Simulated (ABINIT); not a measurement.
# Vibrational modes of BeH₂

BeH₂ (space group Fm3̄m, No. 225), a = 3.905 Å. Drawn are two of the zone-centre modes. The arrows give direction and relative size of each atom's displacement. Modes computed with LDA in ABINIT (a plane-wave cutoff of 599 eV and 16 × 16 × 16 k-points), at the computed lattice constants.

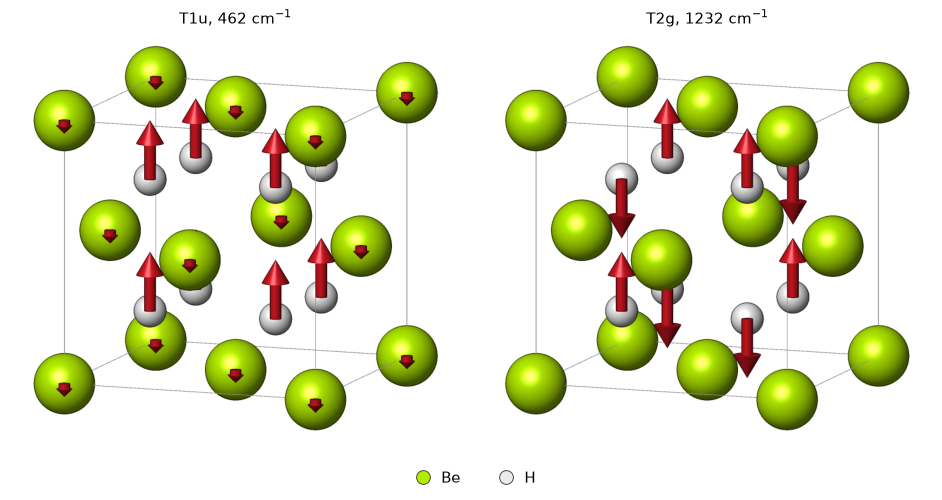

The T1u mode at 462 cm⁻¹ is threefold, so the motion can also point elsewhere; in it H has 82 % of the kinetic energy. The T2g mode at 1232 cm⁻¹ is threefold, so the motion can also point elsewhere; in it only H atoms move.

This is a hypothetical crystal: its structure was drawn up for calculations, not measured.

Measured cost of this study's runs, whether or not they are used above (ABINIT, LDA, BeH2, 3 atoms, k-mesh 16×16×16, cutoff 22 Ha), on shared hosts:

| run | hardware | wall time |
| --- | --- | --- |
| single point | 4 MPI ranks of Arm Neoverse V1 | 8.8 s |
| zone-centre linear response | 4 MPI ranks of Arm Neoverse V1 | 74 s |
| zone-centre analysis | 1 thread of Arm Neoverse V1 | 0.51 s |

Each time is that of one step. Some steps read the files of earlier runs, which need not all be listed here.
